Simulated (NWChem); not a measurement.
# Run report: B₂PH₇, excited-state calculation (part 1 of 4)

The run: excited-state calculation of B₂PH₇, SMILES B[PH2+][BH3-]. Method and program: TDA (N12-SX)/6-31G*, RKS (NWChem 7.3.0).

The geometry comes from this level: GFN2-xTB.

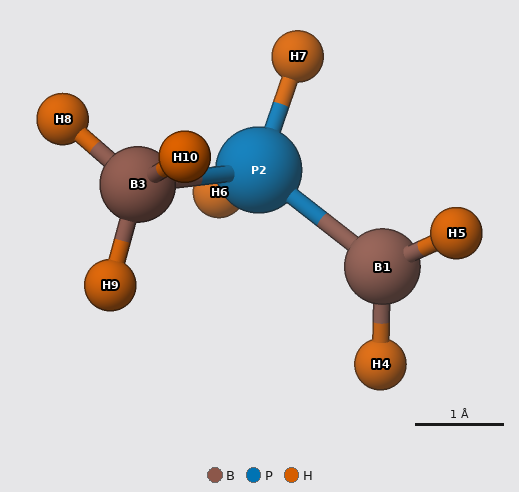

The input geometry (ball-and-stick view, seen at a tilt; atoms are numbered from 1 in the order of the input). Bond lengths as drawn: B–H 1.17 to 1.19 Å, B–P 1.84 to 1.95 Å and H–P 1.38 Å.

Input file:
```
echo
start work
memory stack 880 mb heap 220 mb global 1100 mb
charge 0

geometry units angstroms noautosym nocenter noautoz
   B    -1.337570    0.322430   -1.001140
   P     0.153200    0.715070   -0.005340
   B     0.882520   -0.916050    0.770480
   H    -2.380750    0.267450   -0.477810
   H    -1.215440    0.004950   -2.117760
   H    -0.139400    1.691490    0.929760
   H     1.062190    1.429400   -0.765390
   H     1.832650   -0.554150    1.387120
   H     0.000570   -1.351600    1.443890
   H     1.142040   -1.608990   -0.163820
end

basis cartesian
   B library 6-31G*
   P library 6-31G*
   H library 6-31G*
end

dft
   xc n12-sx
   grid medium
   convergence energy 1e-08
end

tddft
   cis
   nroots 5
   notriplet
   freeze core 7
end

task tddft energy
```

Hardware: 1 thread of Intel Xeon (Sapphire Rapids), 16 GiB of memory available, shared host.

Launch command:
```bash
nwchem work.nw > work.out
```

What the program printed:
```
============================== echo of input deck ==============================
echo
start work
memory stack 880 mb heap 220 mb global 1100 mb
charge 0

geometry units angstroms noautosym nocenter noautoz
   B    -1.337570    0.322430   -1.001140
   P     0.153200    0.715070   -0.005340
   B     0.882520   -0.916050    0.770480
   H    -2.380750    0.267450   -0.477810
   H    -1.215440    0.004950   -2.117760
   H    -0.139400    1.691490    0.929760
   H     1.062190    1.429400   -0.765390
   H     1.832650   -0.554150    1.387120
   H     0.000570   -1.351600    1.443890
   H     1.142040   -1.608990   -0.163820
end

basis cartesian
   B library 6-31G*
   P library 6-31G*
   H library 6-31G*
end

dft
   xc n12-sx
   grid medium
   convergence energy 1e-08
end

tddft
   cis
   nroots 5
   notriplet
   freeze core 7
end

task tddft energy
================================================================================

             Northwest Computational Chemistry Package (NWChem) 7.3.0
             --------------------------------------------------------

           Job information
           ---------------

    nwchem branch   = 7.3.0
    use scalapack   = T
    input           = work.nw
    prefix          = work.
    data base       = ./work.db
    status          = startup
    nproc           =        1

           Memory information
           ------------------

    heap     =     28835834 doubles =      220.0 Mbytes
    stack    =    115343359 doubles =      880.0 Mbytes
    global   =    144179200 doubles =     1100.0 Mbytes (distinct from heap & stack)
    total    =    288358393 doubles =     2200.0 Mbytes
    verify   = yes
    hardfail = no

           Directory information
           ---------------------

  0 permanent = .
  0 scratch   = .

                                NWChem Input Module
                                -------------------

 Scaling coordinates for geometry "geometry" by  1.889725989
 (inverse scale =  0.529177249)

                             Geometry "geometry" -> ""
                             -------------------------

 Output coordinates in angstroms (scale by  1.889725989 to convert to a.u.)

  No.       Tag          Charge          X              Y              Z
 ---- ---------------- ---------- -------------- -------------- --------------
    1 B                    5.0000    -1.33757000     0.32243000    -1.00114000
    2 P                   15.0000     0.15320000     0.71507000    -0.00534000
    3 B                    5.0000     0.88252000    -0.91605000     0.77048000
    4 H                    1.0000    -2.38075000     0.26745000    -0.47781000
    5 H                    1.0000    -1.21544000     0.00495000    -2.11776000
    6 H                    1.0000    -0.13940000     1.69149000     0.92976000
    7 H                    1.0000     1.06219000     1.42940000    -0.76539000
    8 H                    1.0000     1.83265000    -0.55415000     1.38712000
    9 H                    1.0000     0.00057000    -1.35160000     1.44389000
   10 H                    1.0000     1.14204000    -1.60899000    -0.16382000

      Atomic Mass
      -----------

      B                 11.009310
      P                 30.973760
      H                  1.007825

 Effective nuclear repulsion energy (a.u.)      95.7488796732

            Nuclear Dipole moment (a.u.)
            ----------------------------
        X                 Y               Z
 ---------------- ---------------- ----------------
     0.6134239532    14.4308925118    -1.8848315983

            XYZ format geometry
            -------------------
    10
 geometry
 B                    -1.33757000     0.32243000    -1.00114000
 P                     0.15320000     0.71507000    -0.00534000
 B                     0.88252000    -0.91605000     0.77048000
 H                    -2.38075000     0.26745000    -0.47781000
 H                    -1.21544000     0.00495000    -2.11776000
 H                    -0.13940000     1.69149000     0.92976000
 H                     1.06219000     1.42940000    -0.76539000
 H                     1.83265000    -0.55415000     1.38712000
 H                     0.00057000    -1.35160000     1.44389000
 H                     1.14204000    -1.60899000    -0.16382000

 ==============================================================================
                                internuclear distances
 ------------------------------------------------------------------------------
       center one      |      center two      | atomic units |  angstroms
 ------------------------------------------------------------------------------
    2 P                |   1 B                |     3.46814  |     1.83526
    3 B                |   2 P                |     3.68102  |     1.94791
    4 H                |   1 B                |     2.20793  |     1.16838
    5 H                |   1 B                |     2.20584  |     1.16728
    6 H                |   2 P                |     2.61399  |     1.38327
    7 H                |   2 P                |     2.61453  |     1.38355
    8 H                |   3 B                |     2.24708  |     1.18910
    9 H                |   3 B                |     2.25268  |     1.19207
   10 H                |   3 B                |     2.25221  |     1.19182
 ------------------------------------------------------------------------------
                         number of included internuclear distances:          9
 ==============================================================================

 ==============================================================================
                                 internuclear angles
 ------------------------------------------------------------------------------
        center 1       |       center 2       |       center 3       |  degrees
 ------------------------------------------------------------------------------
    2 P                |   1 B                |   4 H                |   119.49
    2 P                |   1 B                |   5 H                |   119.49
    4 H                |   1 B                |   5 H                |   120.60
    1 B                |   2 P                |   3 B                |   109.94
    1 B                |   2 P                |   6 H                |   110.24
    1 B                |   2 P                |   7 H                |   110.25
    3 B                |   2 P                |   6 H                |   113.64
    3 B                |   2 P                |   7 H                |   113.90
    6 H                |   2 P                |   7 H                |    98.39
    2 P                |   3 B                |   8 H                |   104.53
    2 P                |   3 B                |   9 H                |   104.71
    2 P                |   3 B                |  10 H                |   104.84
    8 H                |   3 B                |   9 H                |   114.17
    8 H                |   3 B                |  10 H                |   114.17
    9 H                |   3 B                |  10 H                |   113.05
 ------------------------------------------------------------------------------
                            number of included internuclear angles:         15
 ==============================================================================

                      Basis "ao basis" -> "" (cartesian)
                      -----
  [basis functions not shown]

 Summary of "ao basis" -> "" (cartesian)
 ------------------------------------------------------------------------------
       Tag                 Description            Shells   Functions and Types
 ---------------- ------------------------------  ------  ---------------------
 B                           6-31G*                  6       15   3s2p1d
 P                           6-31G*                  8       19   4s3p1d
 H                           6-31G*                  2        2   2s

                                 NWChem DFT Module
                                 -----------------

 Summary of "ao basis" -> "ao basis" (cartesian)
 ------------------------------------------------------------------------------
       Tag                 Description            Shells   Functions and Types
 ---------------- ------------------------------  ------  ---------------------
 B                           6-31G*                  6       15   3s2p1d
 P                           6-31G*                  8       19   4s3p1d
 H                           6-31G*                  2        2   2s

  int_init: cando_txs set to always be  F
  Caching 1-el integrals
  itol2e modified to match energy
  convergence criterion.
  tol_rho modified to match energy
  convergence criterion.

            General Information
            -------------------
          SCF calculation type: DFT
          Wavefunction type:  closed shell.
          No. of atoms     :    10
          No. of electrons :    32
           Alpha electrons :    16
            Beta electrons :    16
          Charge           :     0
          Spin multiplicity:     1
          Use of symmetry is: off; symmetry adaption is: off
          Maximum number of iterations:  50
          This is a Direct SCF calculation.
          AO basis - number of functions:    63
                     number of shells:    34
          Convergence on energy requested:  1.00D-08
          Convergence on density requested:  1.00D-05
          Convergence on gradient requested:  5.00D-04

              XC Information
              --------------
                       N12-SX Method XC Functional
                     Hartree-Fock (Exact) Exchange  0.250
                        N12-SX Exchange Functional  1.000
                      N12-SX Correlation Potential  1.000

           Range-Separation Parameters
           ---------------------------
           Alpha           :  0.00
           Beta            :  1.00
           Gamma           :  0.11
           Short-Range HF  :     T

             Grid Information
             ----------------
          Grid used for XC integration:  medium
          Radial quadrature: Mura-Knowles
          Angular quadrature: Lebedev.
          Tag              B.-S. Rad. Rad. Pts. Rad. Cut. Ang. Pts.
          ---              ---------- --------- --------- ---------
          B                   0.85       49          10.0       434
          P                   1.00       88           8.0       590
          H                   0.35       45          11.0       434
          Grid pruning is: on
          Number of quadrature shells:   501
          Spatial weights used:  Erf1

          Convergence Information
          -----------------------
          Convergence aids based upon iterative change in
          total energy or number of iterations.
          Levelshifting, if invoked, occurs when the
          HOMO/LUMO gap drops below (HL_TOL):  1.00D-02
          DIIS, if invoked, will attempt to extrapolate
          using up to (NFOCK): 10 stored Fock matrices.

                    Damping( 0%)  Levelshifting(0.5)       DIIS
                  --------------- ------------------- ---------------
          dE  on:    start            ASAP                start
          dE off:    2 iters         50 iters            50 iters

      Screening Tolerance Information
      -------------------------------
          Density screening/tol_rho:  1.00D-11
          AO Gaussian exp screening on grid/accAOfunc:  18
          CD Gaussian exp screening on grid/accCDfunc:  20
          XC Gaussian exp screening on grid/accXCfunc:  20
          Schwarz screening/accCoul:  1.00D-09

      Superposition of Atomic Density Guess
      -------------------------------------

 Sum of atomic energies:        -393.16993162

      Non-variational initial energy
      ------------------------------

 Total energy =    -394.681943
 1-e energy   =    -729.560419
 2-e energy   =     239.129596
 HOMO         =      -0.337961
 LUMO         =      -0.051058

   Time after variat. SCF:      0.2
   Time prior to 1st pass:      0.2

 Grid_pts file          = ./work.gridpts.0
 Record size in doubles =  12289        No. of grid_pts per rec  =   3070
 Max. records in memory =    107        Max. recs in file   = *********

           Memory utilization after 1st SCF pass:
           Heap Space remaining (MW):        0.00                  70
          Stack Space remaining (MW):      115.34           115342772

   convergence    iter        energy       DeltaE   RMS-Dens  Diis-err    time
 ---------------- ----- ----------------- --------- --------- ---------  ------
 d= 0,ls=0.0,diis     1   -395.0713695892 -4.91D+02  1.68D-02  5.23D-01     1.9
 d= 0,ls=0.0,diis     2   -395.0977144974 -2.63D-02  1.09D-02  1.48D-01     3.4
 d= 0,ls=0.0,diis     3   -395.1195320840 -2.18D-02  3.86D-03  5.20D-02     5.1
 d= 0,ls=0.0,diis     4   -395.1294888106 -9.96D-03  6.34D-04  9.82D-04     6.9
 d= 0,ls=0.0,diis     5   -395.1296567316 -1.68D-04  1.87D-04  9.47D-05     8.6
  Resetting Diis
 d= 0,ls=0.0,diis     6   -395.1296724365 -1.57D-05  3.68D-05  4.78D-06    10.4
 d= 0,ls=0.0,diis     7   -395.1296732454 -8.09D-07  4.18D-06  2.66D-08    12.1
 d= 0,ls=0.0,diis     8   -395.1296732484 -2.99D-09  1.88D-06  1.22D-08    13.9

         Total DFT energy =     -395.129673248403
      One electron energy =     -731.624418096207
           Coulomb energy =      274.681711742274
    Exchange-Corr. energy =      -33.935846567713
 Nuclear repulsion energy =       95.748879673243

 Numeric. integr. density =       31.999998448150

     Total iterative time =     13.7s

                       DFT Final Molecular Orbital Analysis
                       ------------------------------------

 Vector    1  Occ=2.000000D+00  E=-7.740483D+01
              MO Center=  1.5D-01,  7.2D-01, -5.3D-03, r^2= 4.1D-03
   Bfn.  Coefficient  Atom+Function         Bfn.  Coefficient  Atom+Function
  ----- ------------  ---------------      ----- ------------  ---------------
    16      0.995909   2 P  s                21     -0.030988   2 P  s

 Vector    2  Occ=2.000000D+00  E=-6.842107D+00
              MO Center= -1.3D+00,  3.2D-01, -1.0D+00, r^2= 4.1D-02
   Bfn.  Coefficient  Atom+Function         Bfn.  Coefficient  Atom+Function
  ----- ------------  ---------------      ----- ------------  ---------------
     1      0.993486   1 B  s                 2      0.050312   1 B  s

 Vector    3  Occ=2.000000D+00  E=-6.720237D+00
              MO Center=  8.8D-01, -9.2D-01,  7.7D-01, r^2= 4.1D-02
   Bfn.  Coefficient  Atom+Function         Bfn.  Coefficient  Atom+Function
  ----- ------------  ---------------      ----- ------------  ---------------
    35      0.993500   3 B  s                36      0.053919   3 B  s
    40     -0.029256   3 B  s
```

Run time: the NWChem run behind this (10 atoms in its input) lasted 15 s of wall time on one thread of Intel Xeon Platinum 8488C (Sapphire Rapids). The machine was shared with other jobs.
